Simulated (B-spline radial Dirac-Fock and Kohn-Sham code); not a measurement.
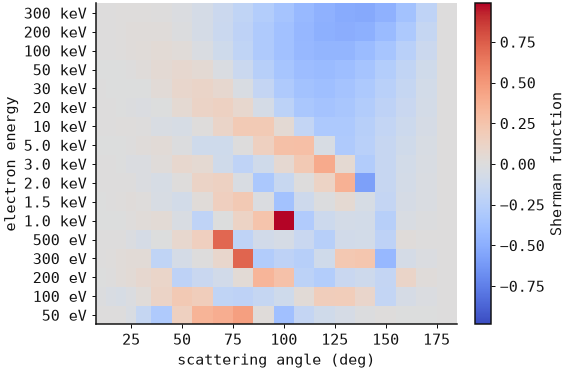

A map of the Sherman function for elastic electron scattering over angle and energy (one row an energy, not to scale). Species: neutral Fr. Method: Dirac partial waves in the static Dirac–Fock field with Furness–McCarthy exchange, no polarisation or absorption (computed with a radial B-spline solver).

> Where on the map is the spin polarisation largest?

The largest polarisation on this grid is S = 0.99 at 1.00 keV and 100°. At the highest energy, 300 keV, the extreme is −0.53 near 140°. The model is rough under about 200 eV.
